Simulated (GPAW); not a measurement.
**Geometry relaxation of AlNH$_{4}$ (part 5 of 5)**

The same run, continued: AlNH$_{4}$, SMILES [NH2][AlH2]; WC/plane waves, scalar-relativistic datasets (GPAW 26.7.0). The atoms were displaced at random from an optimised geometry.

Geometry of the input (Å):
```
N  0.0089  -0.8625  -0.0200
Al 0.0942  0.6328  -0.1213
H  0.6953  -1.6733  -0.5496
H  -0.4576  -1.3653  0.7001
H  0.1498  1.6661  -1.6594
H  -0.2809  1.5941  1.0061
```

Trajectory as extended XYZ, continued:
```
6
Properties=species:S:1:pos:R:3:forces:R:3 step=18 energy=-20.49507
N     6.9974    6.0503    7.2822   -0.0359  -0.1783   0.0897
Al    6.8892    7.8300    7.1144    0.0579  -0.0174  -0.0774
H     7.3281    5.3616    6.5605    0.0233  -0.0944  -0.0946
H     6.7805    5.5239    8.1743    0.0280  -0.0073  -0.0798
H     7.2982    8.4337    5.6990   -0.0154   0.0540  -0.0052
H     6.4055    8.6046    8.4106   -0.0418   0.1021   0.0519
6
Properties=species:S:1:pos:R:3:forces:R:3 step=19 energy=-20.49659
N     6.9959    6.0466    7.2816   -0.0169  -0.1243   0.0539
Al    6.8919    7.8263    7.1133    0.0202   0.0638  -0.0126
H     7.3225    5.3608    6.5564    0.0379  -0.1178  -0.1111
H     6.7885    5.5199    8.1735    0.0091  -0.0365  -0.0296
H     7.3019    8.4332    5.6975   -0.0212   0.0359   0.0170
H     6.3999    8.6079    8.4122   -0.0029   0.0456  -0.0303
6
Properties=species:S:1:pos:R:3:forces:R:3 step=20 energy=-20.49765
N     6.9947    6.0425    7.2811    0.0125  -0.0669  -0.0168
Al    6.8944    7.8245    7.1123   -0.0082   0.0627   0.0438
H     7.3189    5.3582    6.5517    0.0295  -0.0956  -0.0787
H     6.7943    5.5156    8.1730   -0.0019  -0.0578   0.0022
H     7.3041    8.4335    5.6968   -0.0212   0.0272   0.0222
H     6.3957    8.6110    8.4125    0.0247   0.0077  -0.0835
6
Properties=species:S:1:pos:R:3:forces:R:3 step=21 energy=-20.49872
N     6.9919    6.0372    7.2790    0.0464   0.0247  -0.0724
Al    6.8985    7.8233    7.1118   -0.0350   0.0122   0.0776
H     7.3184    5.3528    6.5496    0.0237  -0.0714  -0.0630
H     6.7954    5.5100    8.1704   -0.0104  -0.0708   0.0395
H     7.3022    8.4373    5.6967   -0.0129   0.0173   0.0214
H     6.3943    8.6147    8.4106    0.0431  -0.0192  -0.1079
6
Properties=species:S:1:pos:R:3:forces:R:3 step=22 energy=-20.49966
N     6.9903    6.0322    7.2769    0.0789   0.0317  -0.1148
Al    6.9018    7.8219    7.1127   -0.0426  -0.0442   0.0622
H     7.3172    5.3470    6.5439   -0.0053  -0.0011   0.0116
H     6.7986    5.5035    8.1695   -0.0049  -0.0564   0.0122
H     7.3016    8.4400    5.6974   -0.0093   0.0063   0.0288
H     6.3924    8.6177    8.4066    0.0487  -0.0274  -0.0978
6
Properties=species:S:1:pos:R:3:forces:R:3 step=23 energy=-20.50037
N     6.9888    6.0282    7.2735    0.0831   0.0612  -0.0783
Al    6.9049    7.8206    7.1139   -0.0401  -0.0830   0.0111
H     7.3211    5.3411    6.5446   -0.0069   0.0126   0.0029
H     6.7938    5.4992    8.1659    0.0017  -0.0391   0.0008
H     7.2958    8.4460    5.6987    0.0000  -0.0075   0.0329
H     6.3957    8.6198    8.4016    0.0378  -0.0215  -0.0555
6
Properties=species:S:1:pos:R:3:forces:R:3 step=24 energy=-20.50089
N     6.9906    6.0266    7.2717    0.0663   0.0090  -0.0331
Al    6.9047    7.8186    7.1150   -0.0233  -0.0771  -0.0419
H     7.3217    5.3388    6.5415   -0.0173   0.0347   0.0278
H     6.7944    5.4965    8.1654    0.0144  -0.0138  -0.0536
H     7.2950    8.4471    5.7003   -0.0007  -0.0147   0.0373
H     6.3968    8.6201    8.3976    0.0240  -0.0101  -0.0161
6
Properties=species:S:1:pos:R:3:forces:R:3 step=25 energy=-20.50137
N     6.9936    6.0252    7.2697    0.0307  -0.0211   0.0269
Al    6.9036    7.8158    7.1152   -0.0090  -0.0442  -0.0756
H     7.3222    5.3373    6.5395   -0.0109   0.0230   0.0118
H     6.7951    5.4943    8.1636    0.0203  -0.0006  -0.0800
H     7.2944    8.4477    5.7022   -0.0007  -0.0192   0.0325
H     6.3985    8.6202    8.3942    0.0119  -0.0052   0.0126
6
Properties=species:S:1:pos:R:3:forces:R:3 step=26 energy=-20.50186
N     6.9979    6.0232    7.2679   -0.0086  -0.0394   0.0632
Al    6.9017    7.8119    7.1142   -0.0002   0.0000  -0.0782
H     7.3201    5.3360    6.5352   -0.0016   0.0088  -0.0060
H     6.7999    5.4906    8.1611    0.0174   0.0016  -0.0838
H     7.2961    8.4466    5.7047   -0.0015  -0.0197   0.0163
H     6.3987    8.6202    8.3907    0.0063  -0.0107   0.0240
6
Properties=species:S:1:pos:R:3:forces:R:3 step=27 energy=-20.50221
N     7.0013    6.0211    7.2668   -0.0306  -0.0282   0.0539
Al    6.9001    7.8089    7.1124   -0.0003   0.0203  -0.0483
H     7.3167    5.3349    6.5308    0.0070   0.0006  -0.0213
H     6.8064    5.4861    8.1580    0.0052  -0.0089  -0.0541
H     7.2987    8.4445    5.7067   -0.0008  -0.0144  -0.0083
H     6.3978    8.6202    8.3882    0.0073  -0.0207   0.0183
6
Properties=species:S:1:pos:R:3:forces:R:3 step=28 energy=-20.50237
N     7.0023    6.0198    7.2664   -0.0288  -0.0079   0.0176
Al    6.8994    7.8076    7.1108   -0.0048   0.0125  -0.0153
H     7.3137    5.3345    6.5277    0.0098   0.0043  -0.0235
H     6.8115    5.4826    8.1558   -0.0073  -0.0202  -0.0186
H     7.3010    8.4426    5.7074    0.0004  -0.0081  -0.0264
H     6.3966    8.6198    8.3870    0.0109  -0.0262   0.0086
```

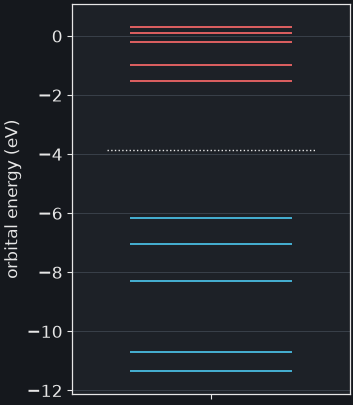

Orbital energies near the frontier; the dotted line parts filled from empty levels, and levels within 0.02 eV of each other stand side by side. Highest filled −6.16 eV, lowest empty −1.53 eV, 4.63 eV apart.

Key numbers:

```tsv
quantity	value
outcome	converged
energy relative to the program's reference atoms	−20.5024 eV
largest force	0.035 eV/Å
HOMO	−6.16 eV
LUMO	−1.53 eV
dipole moment	1.18 D
wall time	2.7 min
peak memory	0.47 GiB
```

Notes:

Settings noted for this run: ecut set to 300 (from 340); smear set to marzari-vanderbilt; width set to 0.5. Further notes kept with the run: datasets made with stock radii, not tested.

Hardware used: one thread of AMD EPYC 9R45 (Zen 5). The host was shared with other jobs.
